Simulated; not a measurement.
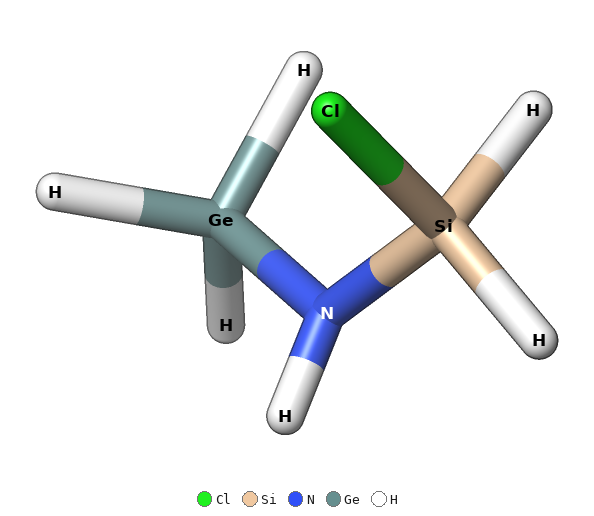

The structure as it stands in the input.

The calculation was set up as follows.

```yaml
crystal:
  periodic: [false, false, false]
  atoms:
    - {symbol: Cl, position_ang: [0.439985, 1.099763, -2.606168]}
    - {symbol: Si, position_ang: [-0.425387, 1.285661, -0.734004]}
    - {symbol: N, position_ang: [-0.677500, -0.197536, 0.058389]}
    - {symbol: Ge, position_ang: [0.609836, -1.206878, 0.917668]}
    - {symbol: H, position_ang: [0.519788, 2.096679, 0.063392]}
    - {symbol: H, position_ang: [-1.722978, 1.962491, -0.954490]}
    - {symbol: H, position_ang: [-1.510427, -0.709319, -0.195837]}
    - {symbol: H, position_ang: [1.756746, -0.240381, 1.235472]}
    - {symbol: H, position_ang: [1.098845, -2.354899, 0.017279]}
    - {symbol: H, position_ang: [-0.005708, -1.786680, 2.201198]}
basis:
  gaussian: {orbitals: "6-31G*"}
hamiltonian: {xc: {name: BLYP}}
md: {timestep: 1 fs, n_steps: 30, ensemble: nve, temperature: 300, initial_velocities: maxwell_boltzmann, seed: 409}
```

It was started with:

```sh
dft run in.yaml --threads 4 --pin off --events-out ev --progress --plain --max-ram 10444MiB
```

Output (its end):

```
mean field -78499.59806647 eV, -2884.8070200041 hartree, gradient 1.1e-5 eV, S^2 0.000000; 1 other end points of the search recorded, 0 dependent functions left out
the calculation of the forces begins
reference -78499.59845178 eV, -2884.8070341640 hartree; 38, 38 occupied and 62, 62 virtual orbitals, 1244 factors
md step    30: t =    30.00 fs  T =   114.4 K  F+E_penalty+E_count = -78499.59806647 eV  E_kin = 0.118277 eV  conserved = -78499.47978977 eV  (29 SCF iters)
Total energy: -78499.59845178 eV, -2884.8070341640 hartree
Atom 0 at     0.430453     1.111939    -2.697296 Å, force    -0.201707     0.329109     0.635270 eV/Å
Atom 1 at    -0.455781     1.404852    -0.718093 Å, force     0.264354    -1.381173    -0.526162 eV/Å
Atom 2 at    -0.719732    -0.211047    -0.015231 Å, force     1.088013     0.914546     0.618187 eV/Å
Atom 3 at     0.628859    -1.257266     0.973584 Å, force     0.116920     0.568493    -1.058695 eV/Å
Atom 4 at     0.428545     2.243471     0.124219 Å, force     0.180481    -0.091305     0.114163 eV/Å
Atom 5 at    -1.704335     2.148104    -0.998151 Å, force    -0.244298    -0.045704    -0.004872 eV/Å
Atom 6 at    -1.221746    -0.821240    -0.656085 Å, force    -0.251071    -0.297193    -0.158385 eV/Å
Atom 7 at     1.850090    -0.359819     1.429944 Å, force    -0.422645    -0.034112    -0.215720 eV/Å
Atom 8 at     1.206064    -2.363617    -0.028773 Å, force    -0.331608     0.279215     0.488597 eV/Å
Atom 9 at    -0.024128    -1.809791     2.251472 Å, force    -0.198439    -0.241877     0.107617 eV/Å
Dipole moment:    -0.110509    -0.248807     0.449219 e Å
```

The calculation finished and met its thresholds.

Time and hardware: the calculation behind this (10 atoms in its input) took 37 s (wall time) on 4 threads of Arm Neoverse V1. The host was shared, so the time is rough. The program was a development build.
